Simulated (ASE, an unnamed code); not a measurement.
# BN(111) slab, H on both faces (150 atoms): support functions against a reference, part 2 of 2

Aim: test how closely localised support functions follow the reference on BN(111) slab, H on both faces (150 atoms), and at what cost. A setting counts as converged where the r.m.s. difference of forces stays under 1 % of the r.m.s. force.

unnamed code; Kohn-Sham DFT, PBEsol, PAW (set soft_2), plane waves.

The cell: 50 B, 50 N and 50 H. Beside vacuum, support functions can miss their usual error bounds without a warning. Sampling is at Γ alone, for a cell whose shortest periodic width is 11 Å.

So far. Step 2 (Plane-wave single point): Between -22 and -14 eV lie 100 more states.

### 3. Local order

Bonds and neighbours are counted at the geometry of the runs.

Normalised to the volume that the atoms fill. Pair distribution functions g(r), in bins of 0.2 Å:

```
r (Å)  total   B-B   B-H   B-N   H-H   H-N    N-N
 0.90   0.15  0.00  0.00  0.00  0.00  0.68   0.00
 1.10   1.04  0.00  1.61  0.00  0.00  3.08   0.00
 1.30   0.25  0.00  1.14  0.00  0.00  0.00   0.00
 1.50   2.20  0.00  0.00  9.87  0.00  0.00   0.00
 1.70   0.28  0.00  0.00  1.24  0.00  0.00   0.00
 1.90   0.00  0.00  0.00  0.00  0.00  0.00   0.00
 2.10   0.57  0.00  2.48  0.00  0.00  0.07   0.00
 2.30   0.52  0.00  0.09  0.00  0.00  2.23   0.00
 2.50   2.98  9.90  0.00  0.00  6.65  0.00  10.30
 2.70   0.98  0.81  0.63  0.00  0.50  2.93   0.45
 2.90   1.32  0.00  2.31  3.46  0.00  0.16   0.00
 3.10   0.68  0.00  0.00  3.04  0.00  0.00   0.00
 3.30   0.35  0.00  1.06  0.00  0.00  0.52   0.00
 3.50   0.54  0.54  0.49  0.00  0.00  1.47   0.39
 3.70   0.39  1.25  0.41  0.00  0.00  0.00   1.40
 3.90   0.99  0.00  0.76  3.71  0.00  0.00   0.00
 4.10   0.32  0.00  0.65  0.06  0.00  0.74   0.00
 4.30   0.83  0.85  0.92  0.00  0.38  1.89   0.69
 4.50   1.62  3.93  1.15  0.00  2.01  1.12   4.09
 4.70   0.70  0.00  0.86  2.12  0.00  0.14   0.00
 4.90   0.21  0.00  0.00  0.00  0.10  0.91   0.00
 5.10   1.04  1.79  0.95  0.00  2.60  0.64   1.79
 5.30   1.03  0.00  1.62  2.40  0.00  0.63   0.00
 5.50   0.46  0.00  0.74  0.05  0.03  1.27   0.00
 5.70   0.46  1.43  0.02  0.00  0.70  0.26   1.43
 5.90   0.30  0.00  0.00  1.33  0.00  0.00   0.00
 6.10   0.32  0.02  0.33  0.00  0.57  0.83   0.00
 6.30   0.36  0.58  0.60  0.02  0.64  0.09   0.59
```

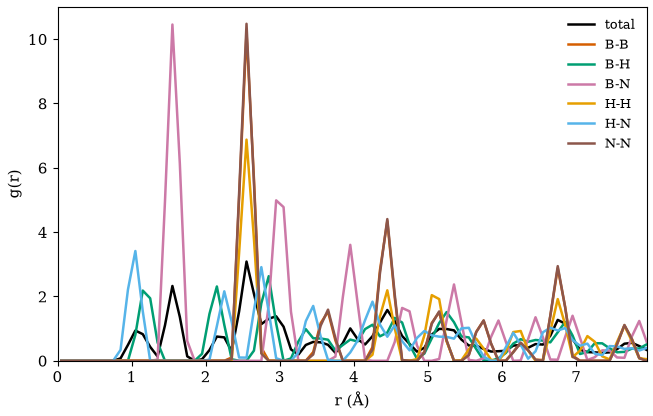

Pair distribution functions, lightly smoothed.

Bonds by pair of elements; cutoffs follow the first minimum of g(r), held within bounds set by covalent radii, and pairs that aren't listed don't count as bonded:

```
pair A-B  cutoff (Å)  bonds  mean length (Å)  spread (Å)  shortest (Å)  B about A  A about B
     B-H        1.44     25             1.19       0.033          1.12        0.5        0.5
     B-N        1.89    175             1.57       0.028          1.48        3.5        3.5
     H-N        1.27     25             1.02       0.031         0.923        0.5        0.5
```

How many atoms have how many bonded neighbours:

```
element  mean   1   4
      B     4   0  50
      H     1  50   0
      N     4   0  50
```

Bond angles (no mean is given where the spread exceeds 20°):

```
angle  count  mean (°)  spread (°)
B-N-B    225       109         1.5
N-B-N    225       110         1.5
B-N-H     75       110         2.1
H-B-N     75       109         1.9
```

First main peaks of g(r), for some of the pairs, lie near 2.56 Å (B-B), 1.19 Å (B-H), 1.57 Å (B-N), 2.56 Å (H-H), 1.02 Å (H-N) and 2.56 Å (N-N). By these cutoffs all B atoms have 4, all H atoms have 1 and all N atoms have 4 bonded neighbours. The B-N-B angle averages 109° with a spread of 1.5°.

The surroundings of N50, which bears the longest force, nearest first, numbered as they follow in the input and with coordinates relative to it.

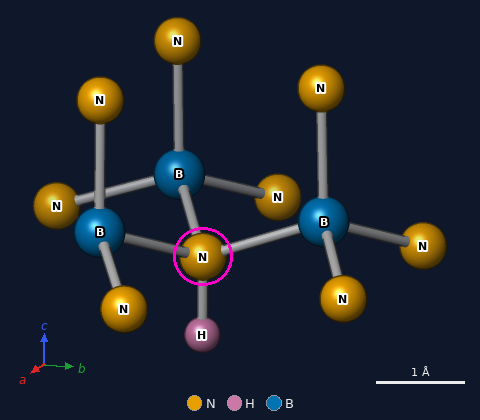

The atoms of the table, within 2.6 Å (arrows a, b, c point along x, y, z); some may hide others; the central atom is ringed.

```
atom      x      y      z  distance (Å)  bonds  Löwdin charge (e)     Fx     Fy  Fz (eV/Å)
 N50   0.00   0.00   0.00          0.00      4              -0.40   0.49  -0.57       6.23
H125  -0.01  -0.01  -0.92          0.92      1               0.29  -0.04  -0.06      -6.10
 B29   0.00   1.46   0.56          1.57      4               0.32   1.15  -0.04       1.91
 B25  -1.25  -0.75   0.58          1.57      4               0.32   0.24  -0.48       1.68
 B45   1.30  -0.77   0.55          1.61      4               0.32  -0.33   0.54       1.52
 N30  -2.51  -0.03   0.04          2.52      4              -0.35  -0.54   0.27       0.65
 N34  -1.25   2.21   0.02          2.53      4              -0.35  -0.39  -0.38       0.55
 N70   2.56   0.00   0.05          2.56      4              -0.37   0.70  -0.85       1.22
 N32   0.01   1.44   2.13          2.57      4              -0.25   0.53   0.82      -1.79
 N54   1.33   2.20   0.06          2.57      4              -0.35  -0.59  -0.01      -0.37
 N48   1.30  -0.76   2.11          2.59      4              -0.25   0.93   0.27      -1.52
 N46  -1.28  -2.25   0.05          2.59      4              -0.35   1.18   0.45      -0.46
 N28  -1.22  -0.77   2.15          2.59      4              -0.24  -1.01   0.21      -2.45
```

The column of bonds counts only the pairs B-H within 1.44 Å, B-N within 1.89 Å, H-N within 1.27 Å; other neighbours, such as metal atoms beside each other in a compound, aren't counted, and periodic images can show an atom twice.

### 4. Support functions medium

With localised support functions most steps grow linearly with size, though the diagonalisation grows faster unless the density matrix is cut; this run measures error and cost at this size.

This step: Kohn-Sham DFT, PBEsol, PAW (set soft_2), localised support functions (medium) (unnamed code).

Contents of input.yaml:

```yaml
crystal:
  lattice:
    - [12.78449, 0.0, 0.0]
    - [6.39225, 11.07169, 0.0]
    - [0.0, 0.0, 16.81962]
  atoms:
    [... the 150 atom lines of step 2 ...]
kpoints:
  mp_grid: { grid: [1, 1, 1] }
hamiltonian:
  xc: pbesol
scf:
  occupations: { method: fermi_dirac, width: 0.025 }
  eigensolver: { kind: { support_functions: { accuracy: medium } } }
  mixing: { beta: 0.4 }
  max_iter: 150
output:
  forces: true
  eigenvalues: true
```

Started as:

```bash
dft run input.yaml --threads 8 --pin off --max-ram 15872MiB --backend cpu --events-out ev --progress --plain --runs-dir out
```

Numbers of over 12 decimals in the logs are rounded to 6 here.

What it wrote:

```text
Warning: scf.eigensolver.kind.support_functions: disabling space-group detection — the functions' gradient is summed over unrotated k-points, so no spatial operation reduces the k-mesh or symmetrises the density; time reversal is kept, so that k and −k are solved as one point where they differ and the mesh holds both, and exact exchange and, on two spinor components, a DFT+U term hold to it where the run has them: [...]
settings of this run that can trade accuracy for cost: scf.eigensolver.kind.support_functions [...]
[...]
Crystal: 150 atoms, lattice volume = 2380.748 Å³
Basis set: ecut = 420 eV, 46521 PW (Γ), exchange–correlation on 180×180×240 points (8 copies of the dense FFT grid, shifted against one another)
Bands: 270, of which v1, the nominal top of the filled ones, is band 225 counted from 1 (224 counted from 0)
Symmetry: 1 space group operations
k-points: 1
[...]
SCF iter   1: F=—  HF=-27485.070007 eV  |F-HF|=—  |Δ(HF+E_count)|=         —  Δρ=7.50e-2  dr2=1.77e2  ethr=1.00e-1
[...]
SCF iter  12: F=-27453.365106 eV  HF=-27453.365105 eV  |F-HF|=1.17e-6  |Δ(HF+E_count)|=   1.20e-3  Δρ=7.92e-6  dr2=1.94e-6  ethr=2.75e-9
SCF 1 converged in 12 iterations: F = -27453.377529 eV  dr2 = 1.94e-6
[...]
SCF converged after 12 iterations
Stability not checked: this state was not tested for a lower state beside it, because the mixer in use, unlike msr1, does not test its closes by its own steps (another_mixer; see scf.mixing.algorithm and scf.lower_state_search)
Free energy (F): -27453.377529 eV
[...]
Internal energy: -27453.377529 eV  (E = F + TS)
E sigma→0 (E₀):  -27453.377529 eV
Fermi energy:    0.160846 eV
[...]
--- Forces (eV/Å), atoms counted from 1 ---
  atom   1  B      1.03240654    -1.99191799     1.31189484
  atom   2  N      0.51568807     0.56304865    -0.19595244
  atom   3  B     -0.28831726     0.66437886    -1.13319543
  atom   4  N     -0.44584356     0.40752929    -1.81924196
  atom   5  B     -0.08253740     0.58169785     3.41070155
  atom   6  N     -0.88567299     1.05656319    -1.55230825
  atom   7  B      0.35085526     0.63283726     0.77935430
  atom   8  N      0.09797392    -0.99235890    -3.33537430
  atom   9  B     -0.51387772     0.01683697     1.55975285
  atom  10  N      0.03047785     0.20756328    -0.49200650
  atom  11  B      0.60782385    -0.00467691     2.14636809
  atom  12  N     -0.36169139     0.24905075    -2.12555790
  atom  13  B      0.97151710     0.97013641     1.20474657
  atom  14  N     -0.51863805    -0.43052395    -0.39170631
[...]
atom 149  H      0.17530656     0.05366851     0.36552647
  atom 150  H      0.10038936     0.02994627    -0.01517022
  max |Σ_I F_I| component: 1.18e-2 eV/Å
--- Band table (eV) ---
[...]
```

Elapsed: 1.7 min, on 8 threads of Arm Neoverse V1, shared host; peak memory 5.4 GiB; 13 min of CPU time.

The program notes that the band table was not solved further than the SCF left it and it switched symmetry off.

Keys that differ from the reference: support_functions.accuracy = "medium", scf.max_iter = 150 and scf.mixing.beta = 0.4.

Forces differ from the reference by 4.6 meV/Å r.m.s., 0.44 % of their size, within a tolerance of 1 %; the energy by -3.7 meV/atom. It took 1.7 min and 12 cycles; the reference's time can't be set against it, since the two runs asked for unlike analyses.

### 5. All settings compared

Each row is set against the plane-wave reference (Kohn-Sham DFT, PBEsol, PAW (set soft_2), plane waves; r.m.s. force component 1.03 eV/Å). Energies are set beside the reference only for runs with its functional, potentials and electron count. Times are for 8 threads of Arm Neoverse V1, shared host. The reference's time includes the DOS and grids, which some other runs skip.

```
                     run  Δ force, r.m.s. (meV/Å)  share of r.m.s. force (%)  Δ energy (meV/atom)  Δ gap (eV)  cycles     time  host memory (GiB)
               reference                        -                          -                    -           -       9     24 s                2.9
support functions medium                     4.56                      0.442                -3.71     -9.0e-4      12  1.7 min                5.4
```

### 6. What came out

```yaml
free_energy_per_atom: -183.0188 eV/atom
r_m_s_force_component: 1.03 eV/Å
spacing_of_highest_filled_and_lowest_empty_level: 1.209 eV
wall_time_of_the_2_dft_runs: 2.1 min
```

What this shows: Against plane waves at 420 eV, the forces differ by 4.6 meV/Å (0.44 %) with support functions medium. At 150 atoms the run with support functions medium takes roughly 4.3 times the time of plane waves (whose run also made extra analyses, so the like-for-like ratio is larger), in 12 SCF cycles against 9. Differences between support functions and plane waves include what basis error the plane-wave run still has.

Between filled and empty levels lie 1.21 eV at Γ alone; the mesh holds the band edges only if they fold onto it, so the gap at this level can be narrower or closed, and states at the surface or the caps may set it. Counting bonds as in the table, all B atoms have 4, all H atoms have 1 and all N atoms have 4 bonded neighbours.

Caveats: The geometry was built by rule, was displaced at random and isn't relaxed at this level: its force components are 1.0 eV/Å r.m.s. The slab bears a dipole and has periodic images along its normal, so a spurious field crosses the vacuum.

[Logs are printed without paths, hosts, clocks, repeated set-up lines and the standing remarks that a program may print on its own settings, such as how far it seeks lower states.]

[Hosts, paths, dates, database ids (printed as entryN), source tags and the programs' standing remarks are cut or masked in the printed files.]
